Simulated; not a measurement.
## Run report: AlPH6S, molecular dynamics (part 1 of 4)

System: AlPH6S.
Method: RKS B3LYP/def2-SVP.

It belongs to a series of runs on one base structure; here: dynamics from the highest image of the converged band. Figures and captions count atoms from 1; the log counts them from 0 in places.

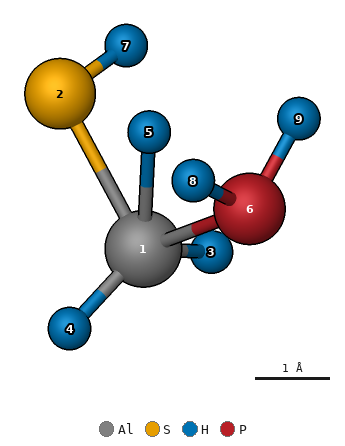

Fig. 1: The structure as given in the input (ball-and-stick view, seen at a tilt; atoms are numbered from 1 in the order of the input). Sticks mark near contacts. Bond lengths as drawn: Al–H 1.58 to 1.96 Å, Al–P 2.47 Å, Al–S 2.41 Å, H–P 1.42 Å and H–S 1.35 Å.

**The input**
```yaml
crystal:
  periodic: [false, false, false]
  atoms:
    - { symbol: Al, position_ang: [-1.081956, 0.366206, -0.499595] }
    - { symbol: S, position_ang: [0.961543, 1.649605, -0.463717] }
    - { symbol: H, position_ang: [-1.276624, -0.306216, -1.915726] }
    - { symbol: H, position_ang: [-2.132618, 1.155508, 0.374807] }
    - { symbol: H, position_ang: [0.680183, 0.217491, 0.345074] }
    - { symbol: P, position_ang: [-0.145449, -1.371425, 0.986106] }
    - { symbol: H, position_ang: [1.541257, 0.970031, -1.481501] }
    - { symbol: H, position_ang: [0.373518, -0.799283, 2.180096] }
    - { symbol: H, position_ang: [1.080044, -1.881917, 0.474556] }
basis:
  gaussian: { orbitals: def2-SVP }
hamiltonian:
  xc: b3lyp
md:
  timestep: 0.5
  n_steps: 200
  ensemble: nve
  temperature: 100.0
  initial_velocities: maxwell_boltzmann
  seed: 3261
```

Hardware: 2 threads of AMD EPYC (Zen 5), 24 GiB of memory available, shared host.

Launch command:
```bash
dft run input.yaml --threads 2 --pin off --max-ram 3072MiB --backend cpu --events-out ev --progress --plain --runs-dir out
```

**What the program printed**
```
Engine: dft, x86_64-unknown-linux-gnu
Functional definition: B3LYP
  parameter a0 = 0.2
  parameter ax = 0.72
  parameter ac = 0.81
  exchange = (1 - a0 - ax)*slater_x + ax*b88_x + a0*exact_x
  correlation = (1 - ac)*vwn_rpa_c + ac*lyp_c
852 factors; integrals over basis functions are off by at most 4.4e-4 eV
mean field evaluation 1: about -26810.8884 eV, gradient 1.4e1 eV
mean field evaluation 2: about -26811.4191 eV, gradient 8.3e0 eV
mean field evaluation 4: about -26811.6291 eV, gradient 4.5e-1 eV
mean field evaluation 8: about -26811.6277 eV, gradient 3.6e-2 eV
mean field -26811.62767314 eV, -985.3091434140 hartree, gradient 1.3e-5 eV, S^2 0.000000; 0 other end points of the search recorded, 0 dependent functions left out
the calculation of the forces begins
reference -26811.62792404 eV, -985.3091526342 hartree; 25, 25 occupied and 59, 59 virtual orbitals, 852 factors
md step     0: t =     0.00 fs  T =   100.0 K  F+E_penalty+E_count = -26811.62767314 eV  E_kin = 0.090482 eV  conserved = -26811.53719114 eV  (24 SCF iters)
these checks for a lower state are left out or cut short: starts, cluster_reference, orbital_swaps, neighbouring_geometries, increment
852 factors; integrals over basis functions are off by at most 4.4e-4 eV
mean field evaluation 16: about -26811.6280 eV, gradient 4.7e-1 eV
mean field -26811.62655948 eV, -985.3091024877 hartree, gradient 6.4e-5 eV, S^2 0.000000; 0 other end points of the search recorded, 0 dependent functions left out
the calculation of the forces begins
reference -26811.62681045 eV, -985.3091117108 hartree; 25, 25 occupied and 59, 59 virtual orbitals, 852 factors
md step     1: t =     0.50 fs  T =    98.8 K  F+E_penalty+E_count = -26811.62655948 eV  E_kin = 0.089381 eV  conserved = -26811.53717866 eV  (24 SCF iters)
[... from here on the SCF iterations and repeated set-up lines of each step are left out, up to the last step ...]
md step     2: t =     1.00 fs  T =    95.3 K  F+E_penalty+E_count = -26811.62338826 eV  E_kin = 0.086239 eV  conserved = -26811.53714924 eV  (24 SCF iters)
md step     3: t =     1.50 fs  T =    90.1 K  F+E_penalty+E_count = -26811.61861649 eV  E_kin = 0.081508 eV  conserved = -26811.53710803 eV  (24 SCF iters)
md step     4: t =     2.00 fs  T =    83.8 K  F+E_penalty+E_count = -26811.61289057 eV  E_kin = 0.075829 eV  conserved = -26811.53706181 eV  (22 SCF iters)
md step     5: t =     2.50 fs  T =    77.3 K  F+E_penalty+E_count = -26811.60694077 eV  E_kin = 0.069924 eV  conserved = -26811.53701709 eV  (22 SCF iters)
md step     6: t =     3.00 fs  T =    71.3 K  F+E_penalty+E_count = -26811.60147594 eV  E_kin = 0.064496 eV  conserved = -26811.53697965 eV  (22 SCF iters)
md step     7: t =     3.50 fs  T =    66.5 K  F+E_penalty+E_count = -26811.59709112 eV  E_kin = 0.060138 eV  conserved = -26811.53695362 eV  (22 SCF iters)
md step     8: t =     4.00 fs  T =    63.3 K  F+E_penalty+E_count = -26811.59420025 eV  E_kin = 0.057259 eV  conserved = -26811.53694137 eV  (22 SCF iters)
md step     9: t =     4.50 fs  T =    62.0 K  F+E_penalty+E_count = -26811.59299867 eV  E_kin = 0.056056 eV  conserved = -26811.53694312 eV  (22 SCF iters)
md step    10: t =     5.00 fs  T =    62.4 K  F+E_penalty+E_count = -26811.59345884 eV  E_kin = 0.056501 eV  conserved = -26811.53695734 eV  (22 SCF iters)
md step    11: t =     5.50 fs  T =    64.5 K  F+E_penalty+E_count = -26811.59535534 eV  E_kin = 0.058375 eV  conserved = -26811.53698075 eV  (22 SCF iters)
md step    12: t =     6.00 fs  T =    67.8 K  F+E_penalty+E_count = -26811.59831543 eV  E_kin = 0.061306 eV  conserved = -26811.53700931 eV  (22 SCF iters)
md step    13: t =     6.50 fs  T =    71.7 K  F+E_penalty+E_count = -26811.60188493 eV  E_kin = 0.064846 eV  conserved = -26811.53703853 eV  (22 SCF iters)
md step    14: t =     7.00 fs  T =    75.7 K  F+E_penalty+E_count = -26811.60560019 eV  E_kin = 0.068536 eV  conserved = -26811.53706426 eV  (22 SCF iters)
md step    15: t =     7.50 fs  T =    79.5 K  F+E_penalty+E_count = -26811.60905491 eV  E_kin = 0.071972 eV  conserved = -26811.53708322 eV  (24 SCF iters)
md step    16: t =     8.00 fs  T =    82.7 K  F+E_penalty+E_count = -26811.61195248 eV  E_kin = 0.074859 eV  conserved = -26811.53709345 eV  (24 SCF iters)
md step    17: t =     8.50 fs  T =    85.1 K  F+E_penalty+E_count = -26811.61413783 eV  E_kin = 0.077044 eV  conserved = -26811.53709423 eV  (24 SCF iters)
md step    18: t =     9.00 fs  T =    86.8 K  F+E_penalty+E_count = -26811.61560828 eV  E_kin = 0.078522 eV  conserved = -26811.53708627 eV  (24 SCF iters)
md step    19: t =     9.50 fs  T =    87.8 K  F+E_penalty+E_count = -26811.61650505 eV  E_kin = 0.079435 eV  conserved = -26811.53707040 eV  (24 SCF iters)
md step    20: t =    10.00 fs  T =    88.5 K  F+E_penalty+E_count = -26811.61709482 eV  E_kin = 0.080047 eV  conserved = -26811.53704825 eV  (24 SCF iters)
md step    21: t =    10.50 fs  T =    89.2 K  F+E_penalty+E_count = -26811.61774373 eV  E_kin = 0.080722 eV  conserved = -26811.53702174 eV  (23 SCF iters)
md step    22: t =    11.00 fs  T =    90.5 K  F+E_penalty+E_count = -26811.61888793 eV  E_kin = 0.081895 eV  conserved = -26811.53699289 eV  (23 SCF iters)
md step    23: t =    11.50 fs  T =    92.9 K  F+E_penalty+E_count = -26811.62100031 eV  E_kin = 0.084036 eV  conserved = -26811.53696416 eV  (23 SCF iters)
md step    24: t =    12.00 fs  T =    96.8 K  F+E_penalty+E_count = -26811.62455086 eV  E_kin = 0.087612 eV  conserved = -26811.53693894 eV  (23 SCF iters)
md step    25: t =    12.50 fs  T =   102.8 K  F+E_penalty+E_count = -26811.62995744 eV  E_kin = 0.093037 eV  conserved = -26811.53692030 eV  (23 SCF iters)
md step    26: t =    13.00 fs  T =   111.2 K  F+E_penalty+E_count = -26811.63753410 eV  E_kin = 0.100622 eV  conserved = -26811.53691204 eV  (23 SCF iters)
md step    27: t =    13.50 fs  T =   122.1 K  F+E_penalty+E_count = -26811.64743868 eV  E_kin = 0.110522 eV  conserved = -26811.53691645 eV  (23 SCF iters)
md step    28: t =    14.00 fs  T =   135.6 K  F+E_penalty+E_count = -26811.65963525 eV  E_kin = 0.122700 eV  conserved = -26811.53693567 eV  (23 SCF iters)
md step    29: t =    14.50 fs  T =   151.3 K  F+E_penalty+E_count = -26811.67387127 eV  E_kin = 0.136902 eV  conserved = -26811.53696941 eV  (23 SCF iters)
md step    30: t =    15.00 fs  T =   168.7 K  F+E_penalty+E_count = -26811.68967919 eV  E_kin = 0.152662 eV  conserved = -26811.53701684 eV  (23 SCF iters)
md step    31: t =    15.50 fs  T =   187.1 K  F+E_penalty+E_count = -26811.70639314 eV  E_kin = 0.169316 eV  conserved = -26811.53707705 eV  (23 SCF iters)
md step    32: t =    16.00 fs  T =   205.6 K  F+E_penalty+E_count = -26811.72317500 eV  E_kin = 0.186027 eV  conserved = -26811.53714809 eV  (23 SCF iters)
md step    33: t =    16.50 fs  T =   223.1 K  F+E_penalty+E_count = -26811.73904883 eV  E_kin = 0.201821 eV  conserved = -26811.53722756 eV  (23 SCF iters)
md step    34: t =    17.00 fs  T =   238.3 K  F+E_penalty+E_count = -26811.75294531 eV  E_kin = 0.215633 eV  conserved = -26811.53731233 eV  (23 SCF iters)
md step    35: t =    17.50 fs  T =   250.2 K  F+E_penalty+E_count = -26811.76376687 eV  E_kin = 0.226371 eV  conserved = -26811.53739543 eV  (23 SCF iters)
md step    36: t =    18.00 fs  T =   257.5 K  F+E_penalty+E_count = -26811.77049986 eV  E_kin = 0.233035 eV  conserved = -26811.53746521 eV  (23 SCF iters)
md step    37: t =    18.50 fs  T =   259.6 K  F+E_penalty+E_count = -26811.77239241 eV  E_kin = 0.234887 eV  conserved = -26811.53750494 eV  (23 SCF iters)
md step    38: t =    19.00 fs  T =   256.1 K  F+E_penalty+E_count = -26811.76920454 eV  E_kin = 0.231710 eV  conserved = -26811.53749480 eV  (23 SCF iters)
md step    39: t =    19.50 fs  T =   247.7 K  F+E_penalty+E_count = -26811.76149592 eV  E_kin = 0.224079 eV  conserved = -26811.53741703 eV  (23 SCF iters)
md step    40: t =    20.00 fs  T =   236.1 K  F+E_penalty+E_count = -26811.75086283 eV  E_kin = 0.213597 eV  conserved = -26811.53726603 eV  (23 SCF iters)
md step    41: t =    20.50 fs  T =   224.3 K  F+E_penalty+E_count = -26811.73998040 eV  E_kin = 0.202922 eV  conserved = -26811.53705873 eV  (23 SCF iters)
md step    42: t =    21.00 fs  T =   216.0 K  F+E_penalty+E_count = -26811.73230494 eV  E_kin = 0.195466 eV  conserved = -26811.53683888 eV  (23 SCF iters)
md step    43: t =    21.50 fs  T =   215.2 K  F+E_penalty+E_count = -26811.73138491 eV  E_kin = 0.194716 eV  conserved = -26811.53666864 eV  (23 SCF iters)
md step    44: t =    22.00 fs  T =   224.7 K  F+E_penalty+E_count = -26811.73991764 eV  E_kin = 0.203312 eV  conserved = -26811.53660560 eV  (20 SCF iters)
md step    45: t =    22.50 fs  T =   245.6 K  F+E_penalty+E_count = -26811.75888607 eV  E_kin = 0.222208 eV  conserved = -26811.53667765 eV  (21 SCF iters)
md step    46: t =    23.00 fs  T =   276.6 K  F+E_penalty+E_count = -26811.78715190 eV  E_kin = 0.250284 eV  conserved = -26811.53686812 eV  (23 SCF iters)
md step    47: t =    23.50 fs  T =   314.5 K  F+E_penalty+E_count = -26811.82171118 eV  E_kin = 0.284587 eV  conserved = -26811.53712389 eV  (24 SCF iters)
md step    48: t =    24.00 fs  T =   354.9 K  F+E_penalty+E_count = -26811.85850159 eV  E_kin = 0.321123 eV  conserved = -26811.53737843 eV  (23 SCF iters)
md step    49: t =    24.50 fs  T =   393.3 K  F+E_penalty+E_count = -26811.89341619 eV  E_kin = 0.355838 eV  conserved = -26811.53757781 eV  (23 SCF iters)
md step    50: t =    25.00 fs  T =   426.0 K  F+E_penalty+E_count = -26811.92314675 eV  E_kin = 0.385453 eV  conserved = -26811.53769406 eV  (23 SCF iters)
md step    51: t =    25.50 fs  T =   450.8 K  F+E_penalty+E_count = -26811.94564504 eV  E_kin = 0.407920 eV  conserved = -26811.53772511 eV  (23 SCF iters)
md step    52: t =    26.00 fs  T =   467.0 K  F+E_penalty+E_count = -26811.96019392 eV  E_kin = 0.422509 eV  conserved = -26811.53768539 eV  (23 SCF iters)
md step    53: t =    26.50 fs  T =   474.8 K  F+E_penalty+E_count = -26811.96721457 eV  E_kin = 0.429619 eV  conserved = -26811.53759588 eV  (23 SCF iters)
md step    54: t =    27.00 fs  T =   475.8 K  F+E_penalty+E_count = -26811.96795928 eV  E_kin = 0.430483 eV  conserved = -26811.53747671 eV  (23 SCF iters)
md step    55: t =    27.50 fs  T =   471.8 K  F+E_penalty+E_count = -26811.96420087 eV  E_kin = 0.426857 eV  conserved = -26811.53734386 eV  (23 SCF iters)
md step    56: t =    28.00 fs  T =   465.0 K  F+E_penalty+E_count = -26811.95797129 eV  E_kin = 0.420761 eV  conserved = -26811.53720992 eV  (23 SCF iters)
md step    57: t =    28.50 fs  T =   457.8 K  F+E_penalty+E_count = -26811.95135570 eV  E_kin = 0.414272 eV  conserved = -26811.53708410 eV  (23 SCF iters)
md step    58: t =    29.00 fs  T =   452.4 K  F+E_penalty+E_count = -26811.94633375 eV  E_kin = 0.409360 eV  conserved = -26811.53697365 eV  (23 SCF iters)
md step    59: t =    29.50 fs  T =   450.7 K  F+E_penalty+E_count = -26811.94465214 eV  E_kin = 0.407767 eV  conserved = -26811.53688473 eV  (23 SCF iters)
md step    60: t =    30.00 fs  T =   454.1 K  F+E_penalty+E_count = -26811.94772021 eV  E_kin = 0.410898 eV  conserved = -26811.53682207 eV  (23 SCF iters)
md step    61: t =    30.50 fs  T =   463.9 K  F+E_penalty+E_count = -26811.95652841 eV  E_kin = 0.419739 eV  conserved = -26811.53678932 eV  (23 SCF iters)
md step    62: t =    31.00 fs  T =   480.5 K  F+E_penalty+E_count = -26811.97158904 eV  E_kin = 0.434800 eV  conserved = -26811.53678897 eV  (22 SCF iters)
md step    63: t =    31.50 fs  T =   504.1 K  F+E_penalty+E_count = -26811.99289799 eV  E_kin = 0.456075 eV  conserved = -26811.53682269 eV  (23 SCF iters)
md step    64: t =    32.00 fs  T =   533.8 K  F+E_penalty+E_count = -26812.01991132 eV  E_kin = 0.483019 eV  conserved = -26811.53689190 eV  (23 SCF iters)
md step    65: t =    32.50 fs  T =   568.7 K  F+E_penalty+E_count = -26812.05152986 eV  E_kin = 0.514531 eV  conserved = -26811.53699840 eV  (23 SCF iters)
md step    66: t =    33.00 fs  T =   606.7 K  F+E_penalty+E_count = -26812.08608956 eV  E_kin = 0.548947 eV  conserved = -26811.53714224 eV  (23 SCF iters)
md step    67: t =    33.50 fs  T =   645.5 K  F+E_penalty+E_count = -26812.12137795 eV  E_kin = 0.584059 eV  conserved = -26811.53731897 eV  (22 SCF iters)
md step    68: t =    34.00 fs  T =   682.1 K  F+E_penalty+E_count = -26812.15472002 eV  E_kin = 0.617204 eV  conserved = -26811.53751595 eV  (22 SCF iters)
md step    69: t =    34.50 fs  T =   713.4 K  F+E_penalty+E_count = -26812.18320003 eV  E_kin = 0.645494 eV  conserved = -26811.53770626 eV  (22 SCF iters)
md step    70: t =    35.00 fs  T =   736.3 K  F+E_penalty+E_count = -26812.20409323 eV  E_kin = 0.666247 eV  conserved = -26811.53784606 eV  (22 SCF iters)
md step    71: t =    35.50 fs  T =   748.9 K  F+E_penalty+E_count = -26812.21553340 eV  E_kin = 0.677653 eV  conserved = -26811.53788051 eV  (22 SCF iters)
md step    72: t =    36.00 fs  T =   751.0 K  F+E_penalty+E_count = -26812.21732228 eV  E_kin = 0.679561 eV  conserved = -26811.53776109 eV  (22 SCF iters)
md step    73: t =    36.50 fs  T =   745.0 K  F+E_penalty+E_count = -26812.21160936 eV  E_kin = 0.674134 eV  conserved = -26811.53747513 eV  (22 SCF iters)
md step    74: t =    37.00 fs  T =   736.0 K  F+E_penalty+E_count = -26812.20301073 eV  E_kin = 0.665936 eV  conserved = -26811.53707444 eV  (23 SCF iters)
md step    75: t =    37.50 fs  T =   730.6 K  F+E_penalty+E_count = -26812.19777087 eV  E_kin = 0.661092 eV  conserved = -26811.53667868 eV  (21 SCF iters)
md step    76: t =    38.00 fs  T =   735.5 K  F+E_penalty+E_count = -26812.20195124 eV  E_kin = 0.665517 eV  conserved = -26811.53643419 eV  (21 SCF iters)
md step    77: t =    38.50 fs  T =   754.6 K  F+E_penalty+E_count = -26812.21926243 eV  E_kin = 0.682820 eV  conserved = -26811.53644246 eV  (20 SCF iters)
md step    78: t =    39.00 fs  T =   787.9 K  F+E_penalty+E_count = -26812.24958834 eV  E_kin = 0.712887 eV  conserved = -26811.53670102 eV  (22 SCF iters)
md step    79: t =    39.50 fs  T =   831.0 K  F+E_penalty+E_count = -26812.28902748 eV  E_kin = 0.751922 eV  conserved = -26811.53710596 eV  (23 SCF iters)
md step    80: t =    40.00 fs  T =   877.4 K  F+E_penalty+E_count = -26812.33141740 eV  E_kin = 0.793904 eV  conserved = -26811.53751330 eV  (22 SCF iters)
md step    81: t =    40.50 fs  T =   920.3 K  F+E_penalty+E_count = -26812.37048310 eV  E_kin = 0.832675 eV  conserved = -26811.53780783 eV  (23 SCF iters)
md step    82: t =    41.00 fs  T =   954.5 K  F+E_penalty+E_count = -26812.40159144 eV  E_kin = 0.863651 eV  conserved = -26811.53794063 eV  (23 SCF iters)
md step    83: t =    41.50 fs  T =   977.7 K  F+E_penalty+E_count = -26812.42254972 eV  E_kin = 0.884627 eV  conserved = -26811.53792305 eV  (23 SCF iters)
md step    84: t =    42.00 fs  T =   989.9 K  F+E_penalty+E_count = -26812.43349871 eV  E_kin = 0.895700 eV  conserved = -26811.53779913 eV  (22 SCF iters)
md step    85: t =    42.50 fs  T =   993.2 K  F+E_penalty+E_count = -26812.43628475 eV  E_kin = 0.898666 eV  conserved = -26811.53761892 eV  (23 SCF iters)
md step    86: t =    43.00 fs  T =   990.6 K  F+E_penalty+E_count = -26812.43370775 eV  E_kin = 0.896285 eV  conserved = -26811.53742307 eV  (23 SCF iters)
md step    87: t =    43.50 fs  T =   985.4 K  F+E_penalty+E_count = -26812.42888695 eV  E_kin = 0.891649 eV  conserved = -26811.53723753 eV  (23 SCF iters)
md step    88: t =    44.00 fs  T =   981.1 K  F+E_penalty+E_count = -26812.42482604 eV  E_kin = 0.887749 eV  conserved = -26811.53707741 eV  (23 SCF iters)
md step    89: t =    44.50 fs  T =   980.5 K  F+E_penalty+E_count = -26812.42414914 eV  E_kin = 0.887198 eV  conserved = -26811.53695117 eV  (23 SCF iters)
md step    90: t =    45.00 fs  T =   985.9 K  F+E_penalty+E_count = -26812.42894519 eV  E_kin = 0.892081 eV  conserved = -26811.53686466 eV  (22 SCF iters)
md step    91: t =    45.50 fs  T =   998.9 K  F+E_penalty+E_count = -26812.44065759 eV  E_kin = 0.903834 eV  conserved = -26811.53682325 eV  (23 SCF iters)
md step    92: t =    46.00 fs  T =  1020.3 K  F+E_penalty+E_count = -26812.45998054 eV  E_kin = 0.923146 eV  conserved = -26811.53683413 eV  (22 SCF iters)
md step    93: t =    46.50 fs  T =  1049.8 K  F+E_penalty+E_count = -26812.48674595 eV  E_kin = 0.949841 eV  conserved = -26811.53690460 eV  (22 SCF iters)
md step    94: t =    47.00 fs  T =  1086.2 K  F+E_penalty+E_count = -26812.51982041 eV  E_kin = 0.982781 eV  conserved = -26811.53703891 eV  (22 SCF iters)
md step    95: t =    47.50 fs  T =  1127.1 K  F+E_penalty+E_count = -26812.55705455 eV  E_kin = 1.019820 eV  conserved = -26811.53723424 eV  (23 SCF iters)
md step    96: t =    48.00 fs  T =  1169.2 K  F+E_penalty+E_count = -26812.59534779 eV  E_kin = 1.057872 eV  conserved = -26811.53747615 eV  (22 SCF iters)
md step    97: t =    48.50 fs  T =  1208.2 K  F+E_penalty+E_count = -26812.63090233 eV  E_kin = 1.093166 eV  conserved = -26811.53773614 eV  (22 SCF iters)
md step    98: t =    49.00 fs  T =  1239.8 K  F+E_penalty+E_count = -26812.65971667 eV  E_kin = 1.121756 eV  conserved = -26811.53796114 eV  (23 SCF iters)
md step    99: t =    49.50 fs  T =  1260.2 K  F+E_penalty+E_count = -26812.67837013 eV  E_kin = 1.140280 eV  conserved = -26811.53809013 eV  (23 SCF iters)
md step   100: t =    50.00 fs  T =  1267.6 K  F+E_penalty+E_count = -26812.68497758 eV  E_kin = 1.146916 eV  conserved = -26811.53806109 eV  (22 SCF iters)
md step   101: t =    50.50 fs  T =  1262.4 K  F+E_penalty+E_count = -26812.68010212 eV  E_kin = 1.142261 eV  conserved = -26811.53784105 eV  (22 SCF iters)
md step   102: t =    51.00 fs  T =  1248.6 K  F+E_penalty+E_count = -26812.66719312 eV  E_kin = 1.129733 eV  conserved = -26811.53746012 eV  (22 SCF iters)
md step   103: t =    51.50 fs  T =  1232.3 K  F+E_penalty+E_count = -26812.65207588 eV  E_kin = 1.115050 eV  conserved = -26811.53702632 eV  (24 SCF iters)
md step   104: t =    52.00 fs  T =  1220.8 K  F+E_penalty+E_count = -26812.64130029 eV  E_kin = 1.104602 eV  conserved = -26811.53669817 eV  (23 SCF iters)
md step   105: t =    52.50 fs  T =  1219.2 K  F+E_penalty+E_count = -26812.63978895 eV  E_kin = 1.103179 eV  conserved = -26811.53660962 eV  (21 SCF iters)
md step   106: t =    53.00 fs  T =  1229.0 K  F+E_penalty+E_count = -26812.64886575 eV  E_kin = 1.112066 eV  conserved = -26811.53680022 eV  (21 SCF iters)
md step   107: t =    53.50 fs  T =  1247.3 K  F+E_penalty+E_count = -26812.66572609 eV  E_kin = 1.128543 eV  conserved = -26811.53718340 eV  (23 SCF iters)
```

Run time: the B3LYP/def2-SVP dynamics run behind this (9 atoms in its input) took 2.1 min of wall time on 2 threads of AMD EPYC 9B45 (Zen 5). The machine was shared, and the program was a development build.
